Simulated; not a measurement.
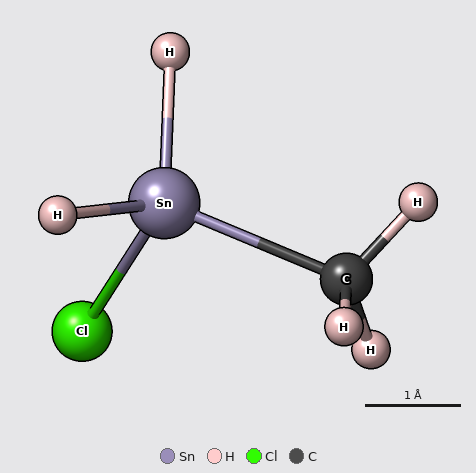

Figure 1. The structure as given in the input (ball-and-stick view, seen at an oblique angle). Sticks mark near contacts. Bond lengths as drawn: Cl–Sn 2.35 Å, C–H 1.11 Å, C–Sn 2.13 Å and H–Sn 1.72 Å.

## Molecular dynamics of CH5ClSn (part 1 of 5)

- system: CH5ClSn
- method: RKS LDA/def2-SVP

It belongs to a series of runs on one base structure; here: dynamics from the start.

The input:
```yaml
crystal:
  periodic: [false, false, false]
  atoms:
    - { symbol: Sn, position_ang: [-0.069631, 0.003207, 0.026799] }
    - { symbol: H, position_ang: [0.073155, 0.023981, 1.739299] }
    - { symbol: Cl, position_ang: [2.135375, -0.050741, -0.794166] }
    - { symbol: H, position_ang: [-0.756913, 1.456149, -0.581303] }
    - { symbol: C, position_ang: [-1.010731, -1.755285, -0.718417] }
    - { symbol: H, position_ang: [-1.515276, -2.293726, 0.108947] }
    - { symbol: H, position_ang: [-1.751032, -1.486313, -1.49781] }
    - { symbol: H, position_ang: [-0.226247, -2.402772, -1.159549] }
basis:
  gaussian: { orbitals: def2-SVP }
hamiltonian:
  xc: lda
md:
  timestep: 0.5
  n_steps: 150
  ensemble: nvt_nose_hoover
  temperature: 1000.0
  initial_velocities: maxwell_boltzmann
  seed: 248419
```

Launched with:
```bash
dft run input.yaml --threads 1 --pin off --max-ram 2048MiB --backend cpu --events-out ev --progress --plain --runs-dir out
```

The program's output:
```
Engine: dft, x86_64-unknown-linux-gnu
Functional definition: SPW92
  exchange = slater_x
  correlation = pw_c
934 factors; their error is unknown
mean field evaluation 1: about -19399.6745 eV, gradient 5.6e1 eV
mean field evaluation 2: about -19384.5561 eV, gradient 8.3e1 eV
mean field evaluation 4: about -19407.5233 eV, gradient 4.5e0 eV
mean field evaluation 8: about -19407.5810 eV, gradient 2.6e-1 eV
mean field evaluation 16: about -19407.5545 eV, gradient 5.9e-5 eV
mean field -19407.55453062 eV, -713.2144740874 hartree, gradient 5.9e-5 eV, S^2 0.000000; 0 other end points of the search recorded, 0 dependent functions left out
the calculation of the forces begins
reference -19407.55456679 eV, -713.2144754167 hartree; 25, 25 occupied and 58, 58 virtual orbitals, 934 factors
md step     0: t =     0.00 fs  T =  1000.0 K  F+E_penalty+E_count = -19407.55453062 eV  E_kin = 0.775560 eV  conserved = -19406.77897063 eV  (25 SCF iters)
these checks for a lower state are left out or cut short: starts, cluster_reference, orbital_swaps, neighbouring_geometries, increment
934 factors; their error is unknown
mean field -19407.53898653 eV, -713.2139028525 hartree, gradient 1.3e-5 eV, S^2 0.000000; 0 other end points of the search recorded, 0 dependent functions left out
the calculation of the forces begins
reference -19407.53902269 eV, -713.2139041815 hartree; 25, 25 occupied and 58, 58 virtual orbitals, 934 factors
md step     1: t =     0.50 fs  T =   980.4 K  F+E_penalty+E_count = -19407.53898653 eV  E_kin = 0.760343 eV  conserved = -19406.77864371 eV  (27 SCF iters)
[... from here on the SCF iterations and repeated set-up lines of each step are left out, up to the last step ...]
md step     2: t =     1.00 fs  T =   926.7 K  F+E_penalty+E_count = -19407.49668852 eV  E_kin = 0.718720 eV  conserved = -19406.77796963 eV  (27 SCF iters)
md step     3: t =     1.50 fs  T =   851.8 K  F+E_penalty+E_count = -19407.43774098 eV  E_kin = 0.660608 eV  conserved = -19406.77713722 eV  (27 SCF iters)
md step     4: t =     2.00 fs  T =   771.5 K  F+E_penalty+E_count = -19407.37473676 eV  E_kin = 0.598342 eV  conserved = -19406.77640762 eV  (27 SCF iters)
md step     5: t =     2.50 fs  T =   699.9 K  F+E_penalty+E_count = -19407.31876597 eV  E_kin = 0.542788 eV  conserved = -19406.77600366 eV  (27 SCF iters)
md step     6: t =     3.00 fs  T =   644.8 K  F+E_penalty+E_count = -19407.27604052 eV  E_kin = 0.500095 eV  conserved = -19406.77599161 eV  (27 SCF iters)
md step     7: t =     3.50 fs  T =   606.9 K  F+E_penalty+E_count = -19407.24684732 eV  E_kin = 0.470663 eV  conserved = -19406.77625746 eV  (27 SCF iters)
md step     8: t =     4.00 fs  T =   581.1 K  F+E_penalty+E_count = -19407.22717174 eV  E_kin = 0.450678 eV  conserved = -19406.77660205 eV  (27 SCF iters)
md step     9: t =     4.50 fs  T =   560.8 K  F+E_penalty+E_count = -19407.21166559 eV  E_kin = 0.434957 eV  conserved = -19406.77685960 eV  (27 SCF iters)
md step    10: t =     5.00 fs  T =   540.9 K  F+E_penalty+E_count = -19407.19621943 eV  E_kin = 0.419469 eV  conserved = -19406.77695297 eV  (27 SCF iters)
md step    11: t =     5.50 fs  T =   519.2 K  F+E_penalty+E_count = -19407.17926110 eV  E_kin = 0.402644 eV  conserved = -19406.77687755 eV  (27 SCF iters)
md step    12: t =     6.00 fs  T =   497.2 K  F+E_penalty+E_count = -19407.16191841 eV  E_kin = 0.385577 eV  conserved = -19406.77666721 eV  (27 SCF iters)
md step    13: t =     6.50 fs  T =   479.0 K  F+E_penalty+E_count = -19407.14751020 eV  E_kin = 0.371530 eV  conserved = -19406.77637874 eV  (27 SCF iters)
md step    14: t =     7.00 fs  T =   470.6 K  F+E_penalty+E_count = -19407.14060582 eV  E_kin = 0.364988 eV  conserved = -19406.77609622 eV  (27 SCF iters)
md step    15: t =     7.50 fs  T =   477.4 K  F+E_penalty+E_count = -19407.14564698 eV  E_kin = 0.370287 eV  conserved = -19406.77592807 eV  (27 SCF iters)
md step    16: t =     8.00 fs  T =   502.8 K  F+E_penalty+E_count = -19407.16523571 eV  E_kin = 0.389929 eV  conserved = -19406.77597690 eV  (27 SCF iters)
md step    17: t =     8.50 fs  T =   545.5 K  F+E_penalty+E_count = -19407.19856963 eV  E_kin = 0.423069 eV  conserved = -19406.77629106 eV  (27 SCF iters)
md step    18: t =     9.00 fs  T =   599.4 K  F+E_penalty+E_count = -19407.24074185 eV  E_kin = 0.464841 eV  conserved = -19406.77683255 eV  (27 SCF iters)
md step    19: t =     9.50 fs  T =   653.7 K  F+E_penalty+E_count = -19407.28337679 eV  E_kin = 0.506988 eV  conserved = -19406.77748450 eV  (27 SCF iters)
md step    20: t =    10.00 fs  T =   695.9 K  F+E_penalty+E_count = -19407.31648749 eV  E_kin = 0.539680 eV  conserved = -19406.77808952 eV  (27 SCF iters)
md step    21: t =    10.50 fs  T =   714.3 K  F+E_penalty+E_count = -19407.33097928 eV  E_kin = 0.553974 eV  conserved = -19406.77848956 eV  (27 SCF iters)
md step    22: t =    11.00 fs  T =   701.8 K  F+E_penalty+E_count = -19407.32115152 eV  E_kin = 0.544289 eV  conserved = -19406.77855828 eV  (27 SCF iters)
md step    23: t =    11.50 fs  T =   658.0 K  F+E_penalty+E_count = -19407.28663281 eV  E_kin = 0.510300 eV  conserved = -19406.77823976 eV  (27 SCF iters)
md step    24: t =    12.00 fs  T =   590.1 K  F+E_penalty+E_count = -19407.23313281 eV  E_kin = 0.457650 eV  conserved = -19406.77759216 eV  (27 SCF iters)
md step    25: t =    12.50 fs  T =   511.7 K  F+E_penalty+E_count = -19407.17137935 eV  E_kin = 0.396873 eV  conserved = -19406.77680380 eV  (27 SCF iters)
md step    26: t =    13.00 fs  T =   439.0 K  F+E_penalty+E_count = -19407.11411431 eV  E_kin = 0.340453 eV  conserved = -19406.77612942 eV  (27 SCF iters)
md step    27: t =    13.50 fs  T =   385.5 K  F+E_penalty+E_count = -19407.07215477 eV  E_kin = 0.299012 eV  conserved = -19406.77576790 eV  (27 SCF iters)
md step    28: t =    14.00 fs  T =   358.9 K  F+E_penalty+E_count = -19407.05133642 eV  E_kin = 0.278339 eV  conserved = -19406.77577291 eV  (27 SCF iters)
md step    29: t =    14.50 fs  T =   359.1 K  F+E_penalty+E_count = -19407.05164348 eV  E_kin = 0.278505 eV  conserved = -19406.77606874 eV  (27 SCF iters)
md step    30: t =    15.00 fs  T =   380.3 K  F+E_penalty+E_count = -19407.06834739 eV  E_kin = 0.294920 eV  conserved = -19406.77652615 eV  (27 SCF iters)
md step    31: t =    15.50 fs  T =   413.0 K  F+E_penalty+E_count = -19407.09405603 eV  E_kin = 0.320330 eV  conserved = -19406.77701598 eV  (27 SCF iters)
md step    32: t =    16.00 fs  T =   447.3 K  F+E_penalty+E_count = -19407.12081259 eV  E_kin = 0.346895 eV  conserved = -19406.77742317 eV  (27 SCF iters)
md step    33: t =    16.50 fs  T =   474.6 K  F+E_penalty+E_count = -19407.14195115 eV  E_kin = 0.368046 eV  conserved = -19406.77765335 eV  (27 SCF iters)
md step    34: t =    17.00 fs  T =   489.8 K  F+E_penalty+E_count = -19407.15354360 eV  E_kin = 0.379893 eV  conserved = -19406.77766155 eV  (27 SCF iters)
md step    35: t =    17.50 fs  T =   492.4 K  F+E_penalty+E_count = -19407.15505745 eV  E_kin = 0.381870 eV  conserved = -19406.77747685 eV  (27 SCF iters)
md step    36: t =    18.00 fs  T =   485.1 K  F+E_penalty+E_count = -19407.14887735 eV  E_kin = 0.376252 eV  conserved = -19406.77720092 eV  (27 SCF iters)
md step    37: t =    18.50 fs  T =   472.8 K  F+E_penalty+E_count = -19407.13876200 eV  E_kin = 0.366665 eV  conserved = -19406.77696303 eV  (27 SCF iters)
md step    38: t =    19.00 fs  T =   459.3 K  F+E_penalty+E_count = -19407.12790229 eV  E_kin = 0.356204 eV  conserved = -19406.77685767 eV  (27 SCF iters)
md step    39: t =    19.50 fs  T =   446.2 K  F+E_penalty+E_count = -19407.11750653 eV  E_kin = 0.346056 eV  conserved = -19406.77690341 eV  (27 SCF iters)
md step    40: t =    20.00 fs  T =   432.2 K  F+E_penalty+E_count = -19407.10652532 eV  E_kin = 0.335226 eV  conserved = -19406.77704723 eV  (27 SCF iters)
md step    41: t =    20.50 fs  T =   414.3 K  F+E_penalty+E_count = -19407.09247088 eV  E_kin = 0.321312 eV  conserved = -19406.77720045 eV  (27 SCF iters)
md step    42: t =    21.00 fs  T =   389.2 K  F+E_penalty+E_count = -19407.07280652 eV  E_kin = 0.301863 eV  conserved = -19406.77727370 eV  (27 SCF iters)
md step    43: t =    21.50 fs  T =   355.6 K  F+E_penalty+E_count = -19407.04636067 eV  E_kin = 0.275770 eV  conserved = -19406.77719660 eV  (28 SCF iters)
md step    44: t =    22.00 fs  T =   315.1 K  F+E_penalty+E_count = -19407.01443483 eV  E_kin = 0.244368 eV  conserved = -19406.77693023 eV  (27 SCF iters)
md step    45: t =    22.50 fs  T =   273.3 K  F+E_penalty+E_count = -19406.98135466 eV  E_kin = 0.211959 eV  conserved = -19406.77649370 eV  (27 SCF iters)
md step    46: t =    23.00 fs  T =   239.0 K  F+E_penalty+E_count = -19406.95406024 eV  E_kin = 0.185374 eV  conserved = -19406.77599475 eV  (27 SCF iters)
md step    47: t =    23.50 fs  T =   222.1 K  F+E_penalty+E_count = -19406.94034553 eV  E_kin = 0.172231 eV  conserved = -19406.77561985 eV  (27 SCF iters)
md step    48: t =    24.00 fs  T =   229.7 K  F+E_penalty+E_count = -19406.94597912 eV  E_kin = 0.178133 eV  conserved = -19406.77555137 eV  (27 SCF iters)
md step    49: t =    24.50 fs  T =   263.1 K  F+E_penalty+E_count = -19406.97196657 eV  E_kin = 0.204046 eV  conserved = -19406.77585195 eV  (27 SCF iters)
md step    50: t =    25.00 fs  T =   316.4 K  F+E_penalty+E_count = -19407.01362863 eV  E_kin = 0.245420 eV  conserved = -19406.77641488 eV  (27 SCF iters)
md step    51: t =    25.50 fs  T =   378.7 K  F+E_penalty+E_count = -19407.06219906 eV  E_kin = 0.293713 eV  conserved = -19406.77703059 eV  (27 SCF iters)
md step    52: t =    26.00 fs  T =   437.7 K  F+E_penalty+E_count = -19407.10799445 eV  E_kin = 0.339441 eV  conserved = -19406.77750630 eV  (27 SCF iters)
md step    53: t =    26.50 fs  T =   483.6 K  F+E_penalty+E_count = -19407.14341563 eV  E_kin = 0.375097 eV  conserved = -19406.77774194 eV  (27 SCF iters)
md step    54: t =    27.00 fs  T =   511.7 K  F+E_penalty+E_count = -19407.16460686 eV  E_kin = 0.396816 eV  conserved = -19406.77773342 eV  (27 SCF iters)
md step    55: t =    27.50 fs  T =   521.7 K  F+E_penalty+E_count = -19407.17162895 eV  E_kin = 0.404581 eV  conserved = -19406.77754110 eV  (27 SCF iters)
md step    56: t =    28.00 fs  T =   517.5 K  F+E_penalty+E_count = -19407.16756616 eV  E_kin = 0.401361 eV  conserved = -19406.77726099 eV  (27 SCF iters)
md step    57: t =    28.50 fs  T =   505.0 K  F+E_penalty+E_count = -19407.15701732 eV  E_kin = 0.391634 eV  conserved = -19406.77700333 eV  (27 SCF iters)
md step    58: t =    29.00 fs  T =   489.6 K  F+E_penalty+E_count = -19407.14435986 eV  E_kin = 0.379680 eV  conserved = -19406.77685957 eV  (27 SCF iters)
md step    59: t =    29.50 fs  T =   474.7 K  F+E_penalty+E_count = -19407.13229945 eV  E_kin = 0.368167 eV  conserved = -19406.77686486 eV  (27 SCF iters)
md step    60: t =    30.00 fs  T =   461.1 K  F+E_penalty+E_count = -19407.12128504 eV  E_kin = 0.357585 eV  conserved = -19406.77697826 eV  (27 SCF iters)
md step    61: t =    30.50 fs  T =   447.2 K  F+E_penalty+E_count = -19407.11008598 eV  E_kin = 0.346802 eV  conserved = -19406.77710279 eV  (27 SCF iters)
md step    62: t =    31.00 fs  T =   431.2 K  F+E_penalty+E_count = -19407.09721315 eV  E_kin = 0.334422 eV  conserved = -19406.77714260 eV  (27 SCF iters)
md step    63: t =    31.50 fs  T =   412.8 K  F+E_penalty+E_count = -19407.08235536 eV  E_kin = 0.320173 eV  conserved = -19406.77705594 eV  (27 SCF iters)
md step    64: t =    32.00 fs  T =   394.0 K  F+E_penalty+E_count = -19407.06706304 eV  E_kin = 0.305582 eV  conserved = -19406.77686443 eV  (27 SCF iters)
md step    65: t =    32.50 fs  T =   378.8 K  F+E_penalty+E_count = -19407.05450228 eV  E_kin = 0.293759 eV  conserved = -19406.77662334 eV  (27 SCF iters)
md step    66: t =    33.00 fs  T =   372.2 K  F+E_penalty+E_count = -19407.04868190 eV  E_kin = 0.288673 eV  conserved = -19406.77638220 eV  (27 SCF iters)
md step    67: t =    33.50 fs  T =   379.5 K  F+E_penalty+E_count = -19407.05365851 eV  E_kin = 0.294351 eV  conserved = -19406.77618395 eV  (28 SCF iters)
md step    68: t =    34.00 fs  T =   404.9 K  F+E_penalty+E_count = -19407.07274139 eV  E_kin = 0.314058 eV  conserved = -19406.77609634 eV  (27 SCF iters)
md step    69: t =    34.50 fs  T =   450.1 K  F+E_penalty+E_count = -19407.10730456 eV  E_kin = 0.349091 eV  conserved = -19406.77622046 eV  (27 SCF iters)
md step    70: t =    35.00 fs  T =   512.2 K  F+E_penalty+E_count = -19407.15519092 eV  E_kin = 0.397251 eV  conserved = -19406.77662769 eV  (27 SCF iters)
md step    71: t =    35.50 fs  T =   582.7 K  F+E_penalty+E_count = -19407.20968947 eV  E_kin = 0.451896 eV  conserved = -19406.77726611 eV  (27 SCF iters)
md step    72: t =    36.00 fs  T =   648.3 K  F+E_penalty+E_count = -19407.26039789 eV  E_kin = 0.502818 eV  conserved = -19406.77794755 eV  (27 SCF iters)
md step    73: t =    36.50 fs  T =   695.0 K  F+E_penalty+E_count = -19407.29613786 eV  E_kin = 0.539052 eV  conserved = -19406.77843976 eV  (27 SCF iters)
md step    74: t =    37.00 fs  T =   712.3 K  F+E_penalty+E_count = -19407.30857714 eV  E_kin = 0.552396 eV  conserved = -19406.77857963 eV  (27 SCF iters)
md step    75: t =    37.50 fs  T =   696.3 K  F+E_penalty+E_count = -19407.29486664 eV  E_kin = 0.539996 eV  conserved = -19406.77832356 eV  (27 SCF iters)
md step    76: t =    38.00 fs  T =   651.4 K  F+E_penalty+E_count = -19407.25844903 eV  E_kin = 0.505182 eV  conserved = -19406.77773756 eV  (27 SCF iters)
md step    77: t =    38.50 fs  T =   588.7 K  F+E_penalty+E_count = -19407.20809797 eV  E_kin = 0.456546 eV  conserved = -19406.77696918 eV  (27 SCF iters)
md step    78: t =    39.00 fs  T =   523.1 K  F+E_penalty+E_count = -19407.15559746 eV  E_kin = 0.405657 eV  conserved = -19406.77621724 eV  (27 SCF iters)
md step    79: t =    39.50 fs  T =   469.3 K  F+E_penalty+E_count = -19407.11259480 eV  E_kin = 0.363968 eV  conserved = -19406.77568081 eV  (27 SCF iters)
md step    80: t =    40.00 fs  T =   438.1 K  F+E_penalty+E_count = -19407.08747533 eV  E_kin = 0.339765 eV  conserved = -19406.77548528 eV  (27 SCF iters)
md step    81: t =    40.50 fs  T =   433.5 K  F+E_penalty+E_count = -19407.08337755 eV  E_kin = 0.336225 eV  conserved = -19406.77563121 eV  (27 SCF iters)
md step    82: t =    41.00 fs  T =   453.0 K  F+E_penalty+E_count = -19407.09811359 eV  E_kin = 0.351311 eV  conserved = -19406.77600745 eV  (27 SCF iters)
md step    83: t =    41.50 fs  T =   489.1 K  F+E_penalty+E_count = -19407.12580840 eV  E_kin = 0.379336 eV  conserved = -19406.77646012 eV  (27 SCF iters)
md step    84: t =    42.00 fs  T =   532.8 K  F+E_penalty+E_count = -19407.15926250 eV  E_kin = 0.413252 eV  conserved = -19406.77685957 eV  (27 SCF iters)
md step    85: t =    42.50 fs  T =   576.0 K  F+E_penalty+E_count = -19407.19203003 eV  E_kin = 0.446700 eV  conserved = -19406.77712409 eV  (27 SCF iters)
md step    86: t =    43.00 fs  T =   613.0 K  F+E_penalty+E_count = -19407.21979135 eV  E_kin = 0.475401 eV  conserved = -19406.77721005 eV  (27 SCF iters)
md step    87: t =    43.50 fs  T =   642.0 K  F+E_penalty+E_count = -19407.24109837 eV  E_kin = 0.497910 eV  conserved = -19406.77710244 eV  (27 SCF iters)
md step    88: t =    44.00 fs  T =   665.1 K  F+E_penalty+E_count = -19407.25758902 eV  E_kin = 0.515822 eV  conserved = -19406.77683110 eV  (27 SCF iters)
md step    89: t =    44.50 fs  T =   687.5 K  F+E_penalty+E_count = -19407.27344719 eV  E_kin = 0.533214 eV  conserved = -19406.77649748 eV  (27 SCF iters)
md step    90: t =    45.00 fs  T =   715.6 K  F+E_penalty+E_count = -19407.29376108 eV  E_kin = 0.555010 eV  conserved = -19406.77627259 eV  (27 SCF iters)
md step    91: t =    45.50 fs  T =   753.6 K  F+E_penalty+E_count = -19407.32190592 eV  E_kin = 0.584426 eV  conserved = -19406.77632713 eV  (27 SCF iters)
md step    92: t =    46.00 fs  T =   800.1 K  F+E_penalty+E_count = -19407.35700960 eV  E_kin = 0.620543 eV  conserved = -19406.77672539 eV  (27 SCF iters)
md step    93: t =    46.50 fs  T =   847.7 K  F+E_penalty+E_count = -19407.39304051 eV  E_kin = 0.657438 eV  conserved = -19406.77736795 eV  (27 SCF iters)
md step    94: t =    47.00 fs  T =   884.1 K  F+E_penalty+E_count = -19407.42034785 eV  E_kin = 0.685674 eV  conserved = -19406.77803004 eV  (27 SCF iters)
md step    95: t =    47.50 fs  T =   896.9 K  F+E_penalty+E_count = -19407.42906368 eV  E_kin = 0.695594 eV  conserved = -19406.77846936 eV  (27 SCF iters)
md step    96: t =    48.00 fs  T =   878.0 K  F+E_penalty+E_count = -19407.41282264 eV  E_kin = 0.680952 eV  conserved = -19406.77851371 eV  (27 SCF iters)
md step    97: t =    48.50 fs  T =   827.2 K  F+E_penalty+E_count = -19407.37141755 eV  E_kin = 0.641539 eV  conserved = -19406.77810768 eV  (27 SCF iters)
md step    98: t =    49.00 fs  T =   753.0 K  F+E_penalty+E_count = -19407.31163388 eV  E_kin = 0.584014 eV  conserved = -19406.77732713 eV  (27 SCF iters)
md step    99: t =    49.50 fs  T =   671.4 K  F+E_penalty+E_count = -19407.24600613 eV  E_kin = 0.520681 eV  conserved = -19406.77637298 eV  (27 SCF iters)
md step   100: t =    50.00 fs  T =   601.3 K  F+E_penalty+E_count = -19407.18963637 eV  E_kin = 0.466369 eV  conserved = -19406.77552424 eV  (27 SCF iters)
md step   101: t =    50.50 fs  T =   559.8 K  F+E_penalty+E_count = -19407.15586322 eV  E_kin = 0.434191 eV  conserved = -19406.77504269 eV  (27 SCF iters)
md step   102: t =    51.00 fs  T =   556.6 K  F+E_penalty+E_count = -19407.15226820 eV  E_kin = 0.431658 eV  conserved = -19406.77506176 eV  (27 SCF iters)
md step   103: t =    51.50 fs  T =   591.4 K  F+E_penalty+E_count = -19407.17861796 eV  E_kin = 0.458653 eV  conserved = -19406.77554071 eV  (27 SCF iters)
md step   104: t =    52.00 fs  T =   654.9 K  F+E_penalty+E_count = -19407.22744421 eV  E_kin = 0.507949 eV  conserved = -19406.77630394 eV  (27 SCF iters)
md step   105: t =    52.50 fs  T =   732.1 K  F+E_penalty+E_count = -19407.28669675 eV  E_kin = 0.567758 eV  conserved = -19406.77712972 eV  (27 SCF iters)
```

Run time: the LDA/def2-SVP dynamics run behind this (8 atoms in its input) took 1.9 min of wall time on one thread of Intel Xeon 6975P-C (Granite Rapids), with a peak memory of 0.13 GiB. The host was shared, so the time is rough. The program was a development build.
